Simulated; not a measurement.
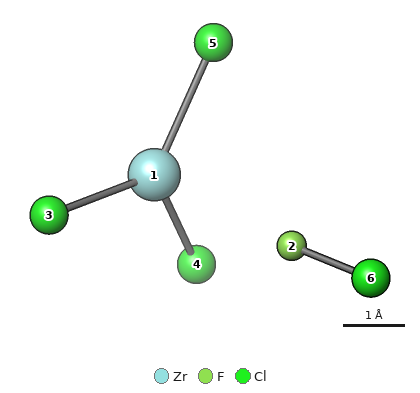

The input geometry (ball-and-stick view, seen at a tilt; atoms are numbered from 1 in the order of the input). Sticks mark near contacts. Bond lengths as drawn: Cl–F 1.62 Å and Cl–Zr 2.38 Å.

Run report: ZrCl4F, molecular dynamics (part 1 of 3)

The run: molecular dynamics of ZrCl4F, multiplicity 2. Method and program: UHF/def2-SVP.

It belongs to a series of runs on one base structure; here: dynamics from the highest image of the converged band. Figures and captions count atoms from 1; the log counts them from 0 in places.

Input
```yaml
crystal:
  periodic: [false, false, false]
  atoms:
    - { symbol: Zr, position_ang: [0.020972, 0.0, -0.682615] }
    - { symbol: F, position_ang: [0.060369, -1.0e-06, 2.477412] }
    - { symbol: Cl, position_ang: [2.400383, 0.0, -0.80479] }
    - { symbol: Cl, position_ang: [-1.170788, 2.06372, -0.667544] }
    - { symbol: Cl, position_ang: [-1.170787, -2.063721, -0.667546] }
    - { symbol: Cl, position_ang: [-0.13755, 1.0e-06, 4.087483] }
magnetization:
  spin_polarized: true
  initial_magnetization: 1
basis:
  gaussian: { orbitals: def2-SVP }
hamiltonian:
  xc: hf
md:
  timestep: 0.5
  n_steps: 200
  ensemble: nve
  temperature: 300.0
  initial_velocities: maxwell_boltzmann
  seed: 9824
```

Hardware: 4 threads of Arm Neoverse V1, 24 GiB of memory available, shared host.

Run as:
```bash
dft run input.yaml --threads 4 --pin off --max-ram 5120MiB --backend cpu --events-out ev --progress --plain --runs-dir out
```

Log
```
Engine: dft, aarch64-unknown-linux-gnu
Functional definition: HF
  exchange = exact_x
  correlation = 0
1168 factors; integrals over basis functions are off by at most 3.0e-4 eV
mean field evaluation 1: about -53963.4579 eV, gradient 2.8e1 eV
mean field evaluation 2: about -53963.5902 eV, gradient 2.8e1 eV
mean field evaluation 4: about -53971.5939 eV, gradient 8.6e0 eV
mean field evaluation 8: about -53972.5238 eV, gradient 6.1e-1 eV
mean field evaluation 16: about -53972.5544 eV, gradient 5.2e-5 eV
mean field evaluation 32: about -53971.8455 eV, gradient 2.4e0 eV
mean field evaluation 64: about -53972.1276 eV, gradient 4.5e0 eV
mean field evaluation 96: about -53964.5476 eV, gradient 2.3e1 eV
mean field evaluation 128: about -53970.1092 eV, gradient 2.3e0 eV
mean field evaluation 160: about -53967.3018 eV, gradient 1.2e1 eV
mean field evaluation 192: about -53965.8858 eV, gradient 7.7e0 eV
mean field -53972.55441396 eV, -1983.4547908017 hartree, gradient 2.5e-5 eV, S^2 0.754994; 3 other end points of the search recorded, 0 dependent functions left out
the calculation of the forces begins
reference -53972.55441396 eV, -1983.4547908017 hartree; 45, 44 occupied and 72, 73 virtual orbitals, 1168 factors
md step     0: t =     0.00 fs  T =   300.0 K  F+E_penalty+E_count = -53972.55441396 eV  E_kin = 0.155112 eV  conserved = -53972.39930196 eV  (313 SCF iters)
these checks for a lower state are left out or cut short: starts, cluster_reference, orbital_swaps, neighbouring_geometries, increment
1168 factors; integrals over basis functions are off by at most 3.0e-4 eV
mean field -53972.55431345 eV, -1983.4547871078 hartree, gradient 2.5e-5 eV, S^2 0.754991; 0 other end points of the search recorded, 0 dependent functions left out
the calculation of the forces begins
reference -53972.55431345 eV, -1983.4547871078 hartree; 45, 44 occupied and 72, 73 virtual orbitals, 1168 factors
md step     1: t =     0.50 fs  T =   299.8 K  F+E_penalty+E_count = -53972.55431345 eV  E_kin = 0.155012 eV  conserved = -53972.39930187 eV  (64 SCF iters)
[... from here on the SCF iterations and repeated set-up lines of each step are left out, up to the last step ...]
md step     2: t =     1.00 fs  T =   299.2 K  F+E_penalty+E_count = -53972.55400708 eV  E_kin = 0.154705 eV  conserved = -53972.39930164 eV  (65 SCF iters)
md step     3: t =     1.50 fs  T =   298.2 K  F+E_penalty+E_count = -53972.55349850 eV  E_kin = 0.154197 eV  conserved = -53972.39930127 eV  (66 SCF iters)
md step     4: t =     2.00 fs  T =   296.9 K  F+E_penalty+E_count = -53972.55279370 eV  E_kin = 0.153493 eV  conserved = -53972.39930076 eV  (66 SCF iters)
md step     5: t =     2.50 fs  T =   295.1 K  F+E_penalty+E_count = -53972.55190085 eV  E_kin = 0.152601 eV  conserved = -53972.39930012 eV  (66 SCF iters)
md step     6: t =     3.00 fs  T =   293.1 K  F+E_penalty+E_count = -53972.55083025 eV  E_kin = 0.151531 eV  conserved = -53972.39929935 eV  (65 SCF iters)
md step     7: t =     3.50 fs  T =   290.7 K  F+E_penalty+E_count = -53972.54959409 eV  E_kin = 0.150296 eV  conserved = -53972.39929848 eV  (63 SCF iters)
md step     8: t =     4.00 fs  T =   288.0 K  F+E_penalty+E_count = -53972.54820621 eV  E_kin = 0.148909 eV  conserved = -53972.39929749 eV  (62 SCF iters)
md step     9: t =     4.50 fs  T =   285.1 K  F+E_penalty+E_count = -53972.54668201 eV  E_kin = 0.147386 eV  conserved = -53972.39929646 eV  (65 SCF iters)
md step    10: t =     5.00 fs  T =   281.9 K  F+E_penalty+E_count = -53972.54503791 eV  E_kin = 0.145743 eV  conserved = -53972.39929537 eV  (64 SCF iters)
md step    11: t =     5.50 fs  T =   278.5 K  F+E_penalty+E_count = -53972.54329123 eV  E_kin = 0.143997 eV  conserved = -53972.39929425 eV  (65 SCF iters)
md step    12: t =     6.00 fs  T =   275.0 K  F+E_penalty+E_count = -53972.54145980 eV  E_kin = 0.142167 eV  conserved = -53972.39929312 eV  (62 SCF iters)
md step    13: t =     6.50 fs  T =   271.3 K  F+E_penalty+E_count = -53972.53956161 eV  E_kin = 0.140270 eV  conserved = -53972.39929200 eV  (63 SCF iters)
md step    14: t =     7.00 fs  T =   267.5 K  F+E_penalty+E_count = -53972.53761452 eV  E_kin = 0.138324 eV  conserved = -53972.39929089 eV  (64 SCF iters)
md step    15: t =     7.50 fs  T =   263.7 K  F+E_penalty+E_count = -53972.53563600 eV  E_kin = 0.136346 eV  conserved = -53972.39928984 eV  (62 SCF iters)
md step    16: t =     8.00 fs  T =   259.9 K  F+E_penalty+E_count = -53972.53364271 eV  E_kin = 0.134354 eV  conserved = -53972.39928886 eV  (63 SCF iters)
md step    17: t =     8.50 fs  T =   256.0 K  F+E_penalty+E_count = -53972.53165034 eV  E_kin = 0.132362 eV  conserved = -53972.39928795 eV  (62 SCF iters)
md step    18: t =     9.00 fs  T =   252.2 K  F+E_penalty+E_count = -53972.52967334 eV  E_kin = 0.130386 eV  conserved = -53972.39928714 eV  (62 SCF iters)
md step    19: t =     9.50 fs  T =   248.4 K  F+E_penalty+E_count = -53972.52772477 eV  E_kin = 0.128438 eV  conserved = -53972.39928641 eV  (62 SCF iters)
md step    20: t =    10.00 fs  T =   244.7 K  F+E_penalty+E_count = -53972.52581618 eV  E_kin = 0.126530 eV  conserved = -53972.39928579 eV  (65 SCF iters)
md step    21: t =    10.50 fs  T =   241.1 K  F+E_penalty+E_count = -53972.52395747 eV  E_kin = 0.124672 eV  conserved = -53972.39928528 eV  (62 SCF iters)
md step    22: t =    11.00 fs  T =   237.6 K  F+E_penalty+E_count = -53972.52215696 eV  E_kin = 0.122872 eV  conserved = -53972.39928486 eV  (63 SCF iters)
md step    23: t =    11.50 fs  T =   234.3 K  F+E_penalty+E_count = -53972.52042133 eV  E_kin = 0.121137 eV  conserved = -53972.39928454 eV  (62 SCF iters)
md step    24: t =    12.00 fs  T =   231.1 K  F+E_penalty+E_count = -53972.51875573 eV  E_kin = 0.119471 eV  conserved = -53972.39928431 eV  (65 SCF iters)
md step    25: t =    12.50 fs  T =   228.0 K  F+E_penalty+E_count = -53972.51716410 eV  E_kin = 0.117880 eV  conserved = -53972.39928436 eV  (65 SCF iters)
md step    26: t =    13.00 fs  T =   225.1 K  F+E_penalty+E_count = -53972.51564854 eV  E_kin = 0.116364 eV  conserved = -53972.39928427 eV  (64 SCF iters)
md step    27: t =    13.50 fs  T =   222.3 K  F+E_penalty+E_count = -53972.51421063 eV  E_kin = 0.114926 eV  conserved = -53972.39928424 eV  (65 SCF iters)
md step    28: t =    14.00 fs  T =   219.6 K  F+E_penalty+E_count = -53972.51285091 eV  E_kin = 0.113567 eV  conserved = -53972.39928425 eV  (63 SCF iters)
md step    29: t =    14.50 fs  T =   217.2 K  F+E_penalty+E_count = -53972.51156924 eV  E_kin = 0.112285 eV  conserved = -53972.39928429 eV  (65 SCF iters)
md step    30: t =    15.00 fs  T =   214.8 K  F+E_penalty+E_count = -53972.51036507 eV  E_kin = 0.111081 eV  conserved = -53972.39928434 eV  (63 SCF iters)
md step    31: t =    15.50 fs  T =   212.7 K  F+E_penalty+E_count = -53972.50923767 eV  E_kin = 0.109953 eV  conserved = -53972.39928443 eV  (67 SCF iters)
md step    32: t =    16.00 fs  T =   210.6 K  F+E_penalty+E_count = -53972.50818629 eV  E_kin = 0.108902 eV  conserved = -53972.39928458 eV  (65 SCF iters)
md step    33: t =    16.50 fs  T =   208.7 K  F+E_penalty+E_count = -53972.50721013 eV  E_kin = 0.107926 eV  conserved = -53972.39928460 eV  (63 SCF iters)
md step    34: t =    17.00 fs  T =   207.0 K  F+E_penalty+E_count = -53972.50630904 eV  E_kin = 0.107024 eV  conserved = -53972.39928459 eV  (62 SCF iters)
md step    35: t =    17.50 fs  T =   205.4 K  F+E_penalty+E_count = -53972.50548323 eV  E_kin = 0.106199 eV  conserved = -53972.39928454 eV  (61 SCF iters)
md step    36: t =    18.00 fs  T =   203.9 K  F+E_penalty+E_count = -53972.50473345 eV  E_kin = 0.105449 eV  conserved = -53972.39928446 eV  (65 SCF iters)
md step    37: t =    18.50 fs  T =   202.6 K  F+E_penalty+E_count = -53972.50406112 eV  E_kin = 0.104777 eV  conserved = -53972.39928433 eV  (63 SCF iters)
md step    38: t =    19.00 fs  T =   201.5 K  F+E_penalty+E_count = -53972.50346828 eV  E_kin = 0.104184 eV  conserved = -53972.39928416 eV  (65 SCF iters)
md step    39: t =    19.50 fs  T =   200.5 K  F+E_penalty+E_count = -53972.50295761 eV  E_kin = 0.103674 eV  conserved = -53972.39928395 eV  (65 SCF iters)
md step    40: t =    20.00 fs  T =   199.7 K  F+E_penalty+E_count = -53972.50253243 eV  E_kin = 0.103249 eV  conserved = -53972.39928371 eV  (63 SCF iters)
md step    41: t =    20.50 fs  T =   199.0 K  F+E_penalty+E_count = -53972.50219654 eV  E_kin = 0.102913 eV  conserved = -53972.39928345 eV  (65 SCF iters)
md step    42: t =    21.00 fs  T =   198.6 K  F+E_penalty+E_count = -53972.50195416 eV  E_kin = 0.102671 eV  conserved = -53972.39928316 eV  (63 SCF iters)
md step    43: t =    21.50 fs  T =   198.3 K  F+E_penalty+E_count = -53972.50180986 eV  E_kin = 0.102527 eV  conserved = -53972.39928287 eV  (62 SCF iters)
md step    44: t =    22.00 fs  T =   198.2 K  F+E_penalty+E_count = -53972.50176828 eV  E_kin = 0.102486 eV  conserved = -53972.39928258 eV  (62 SCF iters)
md step    45: t =    22.50 fs  T =   198.3 K  F+E_penalty+E_count = -53972.50183408 eV  E_kin = 0.102552 eV  conserved = -53972.39928230 eV  (63 SCF iters)
md step    46: t =    23.00 fs  T =   198.7 K  F+E_penalty+E_count = -53972.50201174 eV  E_kin = 0.102730 eV  conserved = -53972.39928205 eV  (68 SCF iters)
md step    47: t =    23.50 fs  T =   199.3 K  F+E_penalty+E_count = -53972.50230535 eV  E_kin = 0.103024 eV  conserved = -53972.39928183 eV  (63 SCF iters)
md step    48: t =    24.00 fs  T =   200.1 K  F+E_penalty+E_count = -53972.50271839 eV  E_kin = 0.103437 eV  conserved = -53972.39928156 eV  (64 SCF iters)
md step    49: t =    24.50 fs  T =   201.1 K  F+E_penalty+E_count = -53972.50325390 eV  E_kin = 0.103972 eV  conserved = -53972.39928144 eV  (64 SCF iters)
md step    50: t =    25.00 fs  T =   202.4 K  F+E_penalty+E_count = -53972.50391377 eV  E_kin = 0.104632 eV  conserved = -53972.39928138 eV  (62 SCF iters)
md step    51: t =    25.50 fs  T =   203.9 K  F+E_penalty+E_count = -53972.50469894 eV  E_kin = 0.105418 eV  conserved = -53972.39928140 eV  (65 SCF iters)
md step    52: t =    26.00 fs  T =   205.6 K  F+E_penalty+E_count = -53972.50560923 eV  E_kin = 0.106328 eV  conserved = -53972.39928150 eV  (67 SCF iters)
md step    53: t =    26.50 fs  T =   207.6 K  F+E_penalty+E_count = -53972.50664310 eV  E_kin = 0.107361 eV  conserved = -53972.39928164 eV  (67 SCF iters)
md step    54: t =    27.00 fs  T =   209.9 K  F+E_penalty+E_count = -53972.50779779 eV  E_kin = 0.108516 eV  conserved = -53972.39928191 eV  (69 SCF iters)
md step    55: t =    27.50 fs  T =   212.3 K  F+E_penalty+E_count = -53972.50906878 eV  E_kin = 0.109787 eV  conserved = -53972.39928209 eV  (68 SCF iters)
md step    56: t =    28.00 fs  T =   215.0 K  F+E_penalty+E_count = -53972.51045068 eV  E_kin = 0.111168 eV  conserved = -53972.39928255 eV  (69 SCF iters)
md step    57: t =    28.50 fs  T =   217.9 K  F+E_penalty+E_count = -53972.51193601 eV  E_kin = 0.112653 eV  conserved = -53972.39928310 eV  (66 SCF iters)
md step    58: t =    29.00 fs  T =   220.9 K  F+E_penalty+E_count = -53972.51351599 eV  E_kin = 0.114232 eV  conserved = -53972.39928374 eV  (69 SCF iters)
md step    59: t =    29.50 fs  T =   224.2 K  F+E_penalty+E_count = -53972.51518037 eV  E_kin = 0.115896 eV  conserved = -53972.39928447 eV  (66 SCF iters)
md step    60: t =    30.00 fs  T =   227.5 K  F+E_penalty+E_count = -53972.51691743 eV  E_kin = 0.117632 eV  conserved = -53972.39928525 eV  (66 SCF iters)
md step    61: t =    30.50 fs  T =   231.0 K  F+E_penalty+E_count = -53972.51871427 eV  E_kin = 0.119428 eV  conserved = -53972.39928614 eV  (65 SCF iters)
md step    62: t =    31.00 fs  T =   234.5 K  F+E_penalty+E_count = -53972.52055664 eV  E_kin = 0.121270 eV  conserved = -53972.39928709 eV  (65 SCF iters)
md step    63: t =    31.50 fs  T =   238.2 K  F+E_penalty+E_count = -53972.52242928 eV  E_kin = 0.123141 eV  conserved = -53972.39928811 eV  (69 SCF iters)
md step    64: t =    32.00 fs  T =   241.8 K  F+E_penalty+E_count = -53972.52431599 eV  E_kin = 0.125027 eV  conserved = -53972.39928917 eV  (66 SCF iters)
md step    65: t =    32.50 fs  T =   245.5 K  F+E_penalty+E_count = -53972.52619984 eV  E_kin = 0.126910 eV  conserved = -53972.39929026 eV  (66 SCF iters)
md step    66: t =    33.00 fs  T =   249.1 K  F+E_penalty+E_count = -53972.52806339 eV  E_kin = 0.128772 eV  conserved = -53972.39929136 eV  (66 SCF iters)
md step    67: t =    33.50 fs  T =   252.6 K  F+E_penalty+E_count = -53972.52988887 eV  E_kin = 0.130596 eV  conserved = -53972.39929248 eV  (66 SCF iters)
md step    68: t =    34.00 fs  T =   256.0 K  F+E_penalty+E_count = -53972.53165843 eV  E_kin = 0.132365 eV  conserved = -53972.39929361 eV  (66 SCF iters)
md step    69: t =    34.50 fs  T =   259.3 K  F+E_penalty+E_count = -53972.53335433 eV  E_kin = 0.134060 eV  conserved = -53972.39929469 eV  (68 SCF iters)
md step    70: t =    35.00 fs  T =   262.4 K  F+E_penalty+E_count = -53972.53495928 eV  E_kin = 0.135664 eV  conserved = -53972.39929573 eV  (66 SCF iters)
md step    71: t =    35.50 fs  T =   265.3 K  F+E_penalty+E_count = -53972.53645664 eV  E_kin = 0.137160 eV  conserved = -53972.39929672 eV  (66 SCF iters)
md step    72: t =    36.00 fs  T =   267.9 K  F+E_penalty+E_count = -53972.53783064 eV  E_kin = 0.138533 eV  conserved = -53972.39929763 eV  (66 SCF iters)
md step    73: t =    36.50 fs  T =   270.3 K  F+E_penalty+E_count = -53972.53906666 eV  E_kin = 0.139768 eV  conserved = -53972.39929846 eV  (67 SCF iters)
md step    74: t =    37.00 fs  T =   272.4 K  F+E_penalty+E_count = -53972.54015145 eV  E_kin = 0.140852 eV  conserved = -53972.39929920 eV  (68 SCF iters)
md step    75: t =    37.50 fs  T =   274.2 K  F+E_penalty+E_count = -53972.54107332 eV  E_kin = 0.141774 eV  conserved = -53972.39929982 eV  (68 SCF iters)
md step    76: t =    38.00 fs  T =   275.6 K  F+E_penalty+E_count = -53972.54182236 eV  E_kin = 0.142522 eV  conserved = -53972.39930033 eV  (66 SCF iters)
md step    77: t =    38.50 fs  T =   276.7 K  F+E_penalty+E_count = -53972.54239055 eV  E_kin = 0.143090 eV  conserved = -53972.39930070 eV  (67 SCF iters)
md step    78: t =    39.00 fs  T =   277.5 K  F+E_penalty+E_count = -53972.54277197 eV  E_kin = 0.143471 eV  conserved = -53972.39930094 eV  (67 SCF iters)
md step    79: t =    39.50 fs  T =   277.9 K  F+E_penalty+E_count = -53972.54296280 eV  E_kin = 0.143662 eV  conserved = -53972.39930105 eV  (64 SCF iters)
md step    80: t =    40.00 fs  T =   277.9 K  F+E_penalty+E_count = -53972.54296147 eV  E_kin = 0.143660 eV  conserved = -53972.39930102 eV  (67 SCF iters)
md step    81: t =    40.50 fs  T =   277.5 K  F+E_penalty+E_count = -53972.54276859 eV  E_kin = 0.143468 eV  conserved = -53972.39930085 eV  (66 SCF iters)
md step    82: t =    41.00 fs  T =   276.7 K  F+E_penalty+E_count = -53972.54238697 eV  E_kin = 0.143086 eV  conserved = -53972.39930055 eV  (64 SCF iters)
md step    83: t =    41.50 fs  T =   275.6 K  F+E_penalty+E_count = -53972.54182156 eV  E_kin = 0.142521 eV  conserved = -53972.39930013 eV  (64 SCF iters)
md step    84: t =    42.00 fs  T =   274.2 K  F+E_penalty+E_count = -53972.54107924 eV  E_kin = 0.141780 eV  conserved = -53972.39929958 eV  (66 SCF iters)
md step    85: t =    42.50 fs  T =   272.5 K  F+E_penalty+E_count = -53972.54016881 eV  E_kin = 0.140870 eV  conserved = -53972.39929893 eV  (66 SCF iters)
md step    86: t =    43.00 fs  T =   270.4 K  F+E_penalty+E_count = -53972.53910061 eV  E_kin = 0.139802 eV  conserved = -53972.39929816 eV  (67 SCF iters)
md step    87: t =    43.50 fs  T =   268.0 K  F+E_penalty+E_count = -53972.53788655 eV  E_kin = 0.138589 eV  conserved = -53972.39929735 eV  (67 SCF iters)
md step    88: t =    44.00 fs  T =   265.4 K  F+E_penalty+E_count = -53972.53653956 eV  E_kin = 0.137243 eV  conserved = -53972.39929648 eV  (66 SCF iters)
md step    89: t =    44.50 fs  T =   262.6 K  F+E_penalty+E_count = -53972.53507350 eV  E_kin = 0.135778 eV  conserved = -53972.39929558 eV  (64 SCF iters)
md step    90: t =    45.00 fs  T =   259.6 K  F+E_penalty+E_count = -53972.53350280 eV  E_kin = 0.134208 eV  conserved = -53972.39929466 eV  (64 SCF iters)
```

Time and hardware: the run behind this (6 atoms in its input) took 8.5 min (wall time) on 4 threads of Arm Neoverse V1. The machine was shared with other jobs. The program was a development build.
